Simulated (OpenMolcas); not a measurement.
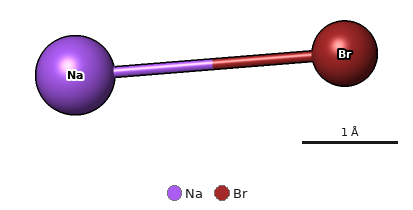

The structure as given in the input (ball-and-stick view, seen at a tilt). Sticks mark near contacts. Bond lengths as drawn: Br–Na 2.88 Å.

# NaBr: single-point calculation (part 1 of 2)

- system: NaBr
- method: MC-PDFT (tPBE)/cc-pVTZ (OpenMolcas 26.06)

A bond length was changed on purpose from its optimised value.

**The input**
```
* BrNa MC-PDFT

&GATEWAY
 BASLIB = $CurrDir
 BASISSET
 Na.cc-pVTZ....
 Na1 1.387256 -0.493199 0.698575 angstrom
 End of Basis
 BASISSET
 Br.cc-pVTZ....
 Br2 -1.067110 0.379380 -0.537360 angstrom
 End of Basis

&SEWARD

&RASSCF
 FILEORB = $CurrDir/step2.RasOrb
 SPIN = 1
 NACTEL = 8 0 0
 INACTIVE = 19
 RAS2 = 8
 ORBLISTING = NoCore
 ORBAPPEAR = Compact

&MCPDFT
 KSDFT = T:PBE
```

Run on 1 thread of Arm Neoverse N1, 24 GiB of memory available, shared host.

Launched with:
```bash
export MOLCAS_MEM=1860
pymolcas step7.input > step7.log
```

**The program's output**
```
--- Start Module: gateway ---

                                              &GATEWAY

                       available to each process: 1.9 GB of memory, 1 thread

 Basis Set     1 Label: NA.CC-PVTZ....
 Basis set is read from library:.
 basistype.tbl is not found

 Basis Set     2 Label: BR.CC-PVTZ....
 Basis set is read from library:.
 basistype.tbl is not found

++    Symmetry information:
      ---------------------

                    Character Table for C1

                             E
                    a        1  x, y, xy, Rz, z, xz, Ry, yz, Rx, I
--

++    Basis set information:
      ----------------------

      Basis set label: NA.CC-PVTZ.........

      Electronic valence basis set:
      ------------------
      Associated Effective Charge  11.000000 au
      Associated Actual Charge     11.000000 au
      Nuclear Model: Point charge

      Shell  nPrim  nBasis  Cartesian Spherical Contaminant
         s      16       5        X
         p      10       4        X
         d       2       2                 X
         f       1       1                 X

      Basis set label: BR.CC-PVTZ.........

      Electronic valence basis set:
      ------------------
      Associated Effective Charge  35.000000 au
      Associated Actual Charge     35.000000 au
      Nuclear Model: Point charge

      Shell  nPrim  nBasis  Cartesian Spherical Contaminant
         s      20       6        X
         p      13       5        X
         d       9       3                 X
         f       1       1                 X
--

++    Molecular structure info:
      -------------------------

                    ************************************************
                    **** Cartesian Coordinates / bohr, angstrom ****
                    ************************************************

     Center  Label                x              y              z                     x              y              z
        1      NA1              2.621534      -0.932011       1.320115              1.387256      -0.493199       0.698575
        2      BR2             -2.016546       0.716924      -1.015463             -1.067110       0.379380      -0.537360
--

            Nuclear Potential Energy             70.66219140 au

--- Stop Module: gateway /rc=_RC_ALL_IS_WELL_ ---

--- Start Module: seward ---

                                              &SEWARD

                       available to each process: 1.9 GB of memory, 1 thread

               SEWARD will generate:
                  Multipole Moment integrals up to order  2
                  Kinetic Energy integrals
                  Nuclear Attraction integrals (point charge)
                  One-Electron Hamiltonian integrals
                  Velocity integrals
                  Orbital angular momentum around ( -0.9702   0.3449  -0.4886 )
                  Velocity quadrupole around ( -0.9702   0.3449  -0.4886 )
                  Two-Electron Repulsion integrals

                   Integrals are discarded if absolute value <: 1.00E-14
                   Integral cutoff threshold is set to       <: 1.00E-16

            Nuclear Potential Energy             70.66219140 au

      Basis set specifications :
      Symmetry species         a
      Basis functions           77

--- Stop Module: seward /rc=_RC_ALL_IS_WELL_ ---
--- Module seward spent 3 seconds ---

--- Start Module: rasscf ---

                                              &RASSCF

                       available to each process: 1.9 GB of memory, 1 thread

      Header of the ONEINT file:
      --------------------------

      OrdInt status: non-squared

      Cartesian coordinates in angstrom:
      -----------------------------------------------------
      No.  Label        X            Y            Z
      -----------------------------------------------------
       1   NA1        1.38725600  -0.49319900   0.69857500
       2   BR2       -1.06711000   0.37938000  -0.53736000
      -----------------------------------------------------
      Nuclear repulsion energy =   70.66219140

++    Wave function specifications:
      -----------------------------

      Number of closed shell electrons          38
      Number of electrons in active shells       8
      Max number of holes in RAS1 space          0
      Max nr of electrons in RAS3 space          0
      Number of inactive orbitals               19
      Number of active orbitals                  8
      Number of secondary orbitals              50
      Spin quantum number                      0.0
      State symmetry                             1
--

++    Orbital specifications:
      -----------------------

      Symmetry species                           1
                                                 a
      Frozen orbitals                            0
      Inactive orbitals                         19
      Active orbitals                            8
      RAS1 orbitals                              0
      RAS2 orbitals                              8
      RAS3 orbitals                              0
      Secondary orbitals                        50
      Deleted orbitals                           0
      Number of basis functions                 77
--

++    CI expansion specifications:
      ----------------------------

      Number of CSFs                          1764
      Number of spin combinations             2485
      Number of determinants                  4900
      Number of root(s) required                 1
      Root chosen for geometry opt.              1
      CI root used                               1

      highest root included in the CI            1
      max. size of the explicit Hamiltonian    200
--

++    Optimization specifications:
      ----------------------------

      RASSCF algorithm: Conventional
      Maximum number of macro iterations       200
      Maximum number of SX iterations          100
      Threshold for RASSCF energy            1.000E-08
      Threshold for max MO rotation          1.000E-01
      Threshold for max BLB element          1.000E-04
      Level shift parameter                  5.000E-01
      Make Quasi-Newton update
--

      The MO-coefficients are taken from the file:
      step2.RasOrb
      Title: RASSCF average (pseudo-natural) orbitals

      Total molecular charge    0.00

      ************************************************************************************************************************
      *                                            Wave function control section                                             *
      ************************************************************************************************************************

                                         RASSCF iterations: Energy and convergence statistics
                                         ----------------------------------------------------

          iter iter root      energy       change     param      element    value   shift minimum  type update hh:mm:ss
 Nr of preliminary CI iterations:   4
      Total energies have been shifted. Add                -2000.00 au
        1   1    4    1  -734.45051577    0.00E+00  -9.80E-05   21  73 1 -1.79E-05   0.21   0.00    SX    NO    0:00:00
        2   1    4    1  -734.45051577   -2.73E-09   4.18E-05   13  71 1  5.48E-06   0.21   0.00    SX    NO    0:00:00
        3   1    3    1  -734.45051577   -3.32E-10   1.89E-05   21  43 1  1.98E-06   0.21   0.00    SX    NO    0:00:00
        4   4    4    1  -734.45051590   -1.28E-07* -4.97E-05   15  24 1 -1.25E-05   0.21   0.00    SX    NO    0:00:00
        5   1    3    1  -734.45051590   -1.23E-09  -3.15E-05    8  77 1  2.85E-06   0.21   1.35    QN   YES    0:00:00
      Convergence after  5 iterations
        6   1    3    1  -734.45051590   -1.70E-10  -3.15E-05   15  24 1  9.49E-07   0.21   1.35    QN   YES    0:00:00

      ************************************************************************************************************************
                                                      Wave function printout:
                       occupation of active orbitals, and spin coupling of open shells (u,d: Spin up or down)
      ************************************************************************************************************************

      Note: transformation to natural orbitals
      has been made, which may change the order of the CSFs.

      printout of CI-coefficients larger than  0.05 for root  1
      energy=   -2734.450516
      conf/sym  11111111     Coeff  Weight
             1  22220000  -0.98437 0.96898
            88  20222000   0.06388 0.00408
           125  2u2ud0d0   0.06021 0.00363
           136  2uu2dd00  -0.06021 0.00363

      Natural orbitals and occupation numbers for root  1
      sym 1:   1.995243   1.967217   1.987282   1.987281   0.019841   0.016285   0.016285   0.010565

      ************************************************************************************************************************
      *                                                    Final results                                                     *
      ************************************************************************************************************************

++    Final optimization conditions:
      ------------------------------

      Average CI energy                           -2734.45051590
      RASSCF energy for state  1                  -2734.45051590
      Super-CI energy                                -0.00000000
      RASSCF energy change                            0.00000000
      Max change in MO coefficients              -1.029E-04
      Max non-diagonal density matrix element    -3.153E-05
      Maximum BLB matrix element                  9.488E-07
      (orbital pair  15,  24 in symmetry   1)
      Norm of electronic gradient            3.812E-06
--

      Final state energy(ies):
      ------------------------

::    RASSCF root number  1 Total energy:  -2734.45051590

++    Molecular orbitals:
      -------------------

      Pseudonatural active orbitals and approximate occupation numbers

      MOLECULAR ORBITALS FOR SYMMETRY SPECIES 1: a

      INDEX  ENERGY  OCCUPATION COEFFICIENTS ...
          1 -489.8951    2.0000
                35 BR2    1s     ( 1.0000)
          2  -65.0351    2.0000
                36 BR2    1s     ( 1.0000)
          3  -58.3896    2.0000
                41 BR2    2px    ( 0.8513)  46 BR2    2py    (-0.3026)  51 BR2    2pz    ( 0.4287)
          4  -58.3895    2.0000
                41 BR2    2px    (-0.4705)  51 BR2    2pz    ( 0.8789)
          5  -58.3895    2.0000
                41 BR2    2px    ( 0.2323)  46 BR2    2py    ( 0.9499)  51 BR2    2pz    ( 0.2094)
          6  -40.5333    2.0000
                 1 NA1    1s     ( 1.0000)
          7   -9.7079    2.0000
                37 BR2    1s     ( 0.9985)
          8   -7.3165    2.0000
                42 BR2    2px    ( 0.8508)  47 BR2    2py    (-0.3025)  52 BR2    2pz    ( 0.4284)
          9   -7.3161    2.0000
                42 BR2    2px    (-0.4688)  52 BR2    2pz    ( 0.8804)
         10   -7.3161    2.0000
                42 BR2    2px    ( 0.2357)  47 BR2    2py    ( 0.9505)  52 BR2    2pz    ( 0.2029)
         11   -3.0587    2.0000
                56 BR2    3d2-   ( 0.7384)  59 BR2    3d1-   ( 0.3436)  62 BR2    3d0    ( 0.1559)  65 BR2    3d1+   ( 0.2782)
                68 BR2    3d2+   ( 0.4849)
         12   -3.0587    2.0000
                59 BR2    3d1-   ( 0.3000)  62 BR2    3d0    (-0.6525)  65 BR2    3d1+   (-0.5463)  68 BR2    3d2+   ( 0.4247)

         13   -3.0571    2.0000
                56 BR2    3d2-   ( 0.1820)  59 BR2    3d1-   ( 0.2709)  62 BR2    3d0    (-0.6298)  65 BR2    3d1+   ( 0.4625)
                68 BR2    3d2+   (-0.5319)
         14   -3.0571    2.0000
                56 BR2    3d2-   (-0.4658)  59 BR2    3d1-   ( 0.8174)  62 BR2    3d0    ( 0.3209)  65 BR2    3d1+   ( 0.1040)
```

Cost: the OpenMolcas run behind this (2 atoms in its input) took 8.4 s (wall time) on one thread of Arm Neoverse N1. The machine was shared, so the time is rough.
